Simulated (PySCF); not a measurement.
# C₃H₃F₃: what the fields show

Input file:

```
{"job": {"kind": "uv", "xc": "CAM-B3LYP", "basis": "def2-SVPD", "nstates": 8, "ntriplets": 3}, "charge": 0, "multiplicity": 1}
F      2.548866     0.232546    -0.325590
C      1.270228     0.495820    -0.049894
C      0.303630    -0.400940    -0.169251
F      0.535041    -1.660897    -0.581112
C     -1.145751    -0.155935     0.126939
F     -1.347759     1.127534     0.541121
H      1.094520     1.507709     0.278883
H     -1.753249    -0.316762    -0.772524
H     -1.491965    -0.823081     0.926248
```

Launched as:

```sh
OMP_NUM_THREADS=1 python probes_run.py task.json out
```

Geometry: GFN2-xTB.

All numbers below come from CAM-B3LYP/def2-SVPD, SCF density, gas phase (PySCF 2.14.0).

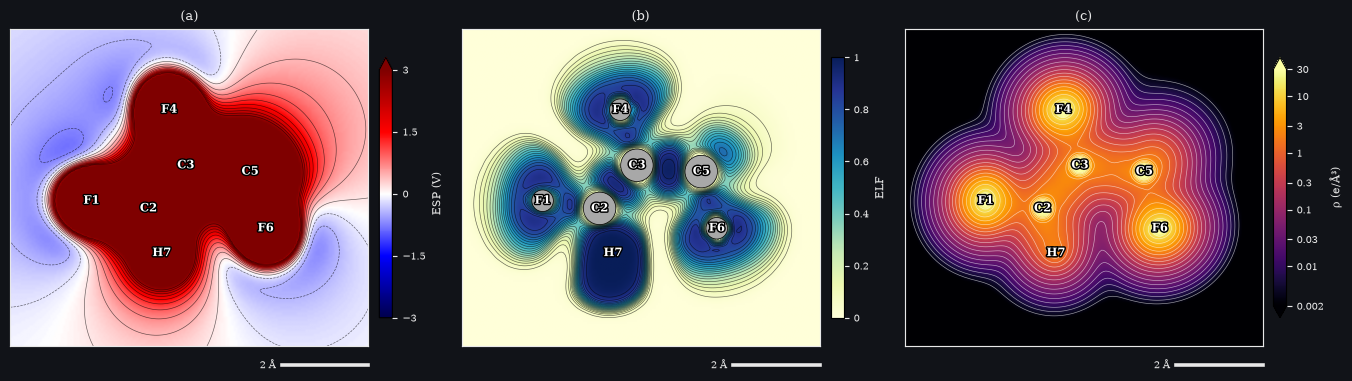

Figure 1. (a) electrostatic potential; (b) electron localisation function; (c) electron density on the plane of atoms C2, C3 and C5. Grey discs cover the atomic cores in the ELF map.

> What do the fields say about this system?

The plane passes through F, C and H nuclei. C–C (1.32 Å): ρ at the midpoint is about 2.4 e/Å³; the ELF peaks at about 0.95 between the atoms (a short, multiple covalent bond). C–F (1.33 Å): ρ is about 2.3 e/Å³ halfway; the ELF peaks at about 0.85 between the atoms (a polar covalent bond). C–H (1.08 Å): ρ at the midpoint is about 2.1 e/Å³; the ELF climbs to about 1 towards the hydrogen, as it does in any bond to H: a covalent bond by its length. C–C (1.50 Å): ρ is about 1.8 e/Å³ halfway; the ELF peaks at about 1 between the atoms, as expected for a covalent bond. The ELF also peaks beside F6, F1 and F4, away from the bonds: lone-pair regions. In this plane, outside the dense part of the molecule, the potential is most negative (−0.8 V) near F1.

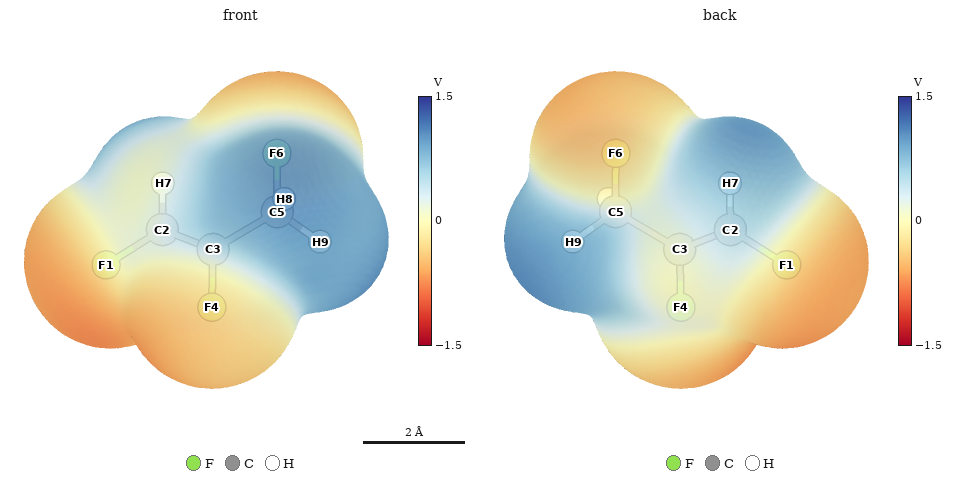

Figure 2. The electrostatic potential painted on the density surface at 0.001 e/bohr³, seen from the front and from behind; the colour scale runs from red (negative) to blue (positive).

> Where is the surface potential most negative and most positive?

The most negative region (about −0.7 V, or −16 kcal/mol for a unit charge) lies over F1, the most positive (about +1.0 V, or +23 kcal/mol for a unit charge) over H7, H8 and H9.

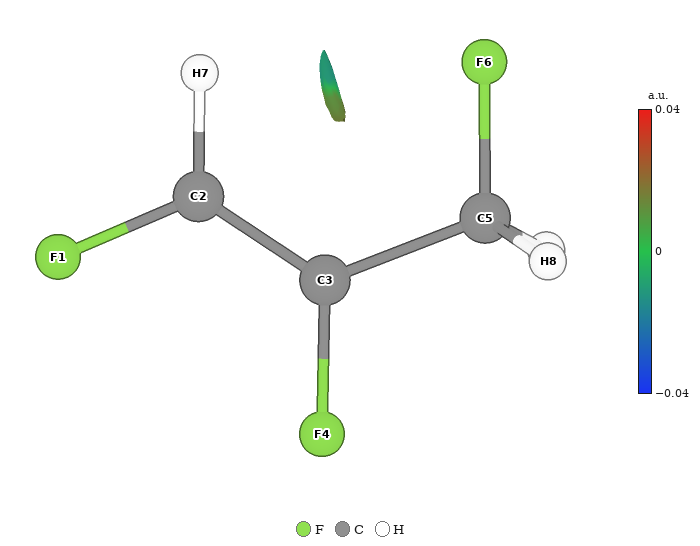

Figure 3. Non-covalent interaction (NCI) plot: the surface where the reduced density gradient is 0.5, for densities under 0.05 a.u., coloured by sign(λ₂)ρ; seen across its widest extent.

> Identify the weak interactions.

Between C2 and H7 on one side and F6 and C5 on the other: a weak contact, attractive (blue-green) on one side and crowded (olive to red) on the other.

Cost: the TDDFT CAM-B3LYP/def2-SVPD run behind this (9 atoms in its input) needed 35 s of wall time on one thread of Arm Neoverse N1, with a peak memory of 0.64 GiB. The host was shared with other jobs.
